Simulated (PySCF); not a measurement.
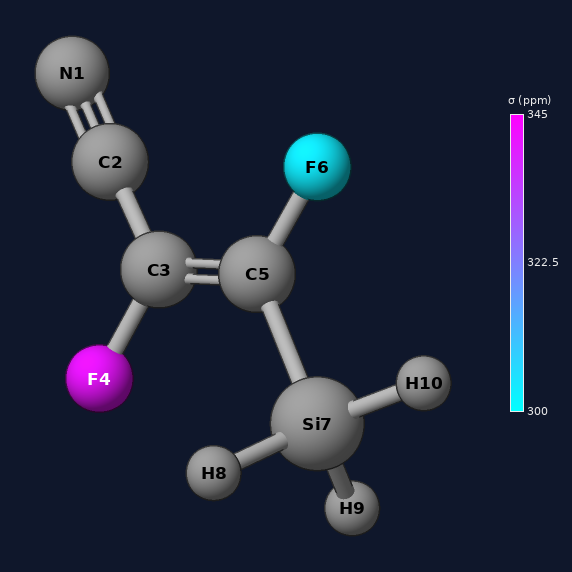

Atoms are coloured by their isotropic NMR shieldings (F only, the others grey). The computed structure is the end point of a GFN2-xTB optimisation. No frequency run is at hand to confirm it as a minimum. Level of theory: GIAO PBE0/pcSseg-1 NMR shielding, non-relativistic, gas phase (PySCF 2.14.0).

Give the isotropic NMR shieldings of the F atoms atom by atom.

```tsv
atom	σ (ppm)
F4	341.3
F6	303.2
```

The geometry is semi-empirical. Around Si such bond lengths and angles can be off by a tenth of an ångström or more and by several degrees, and values that hang on the shape move with them.

The PBE0/pcSseg-1 NMR shielding run behind this (10 atoms in its input) took 19 s (wall time) on one thread of Intel Xeon Platinum 8259CL, with a peak memory of 0.69 GiB. The host was shared with other jobs, which can slow a run.
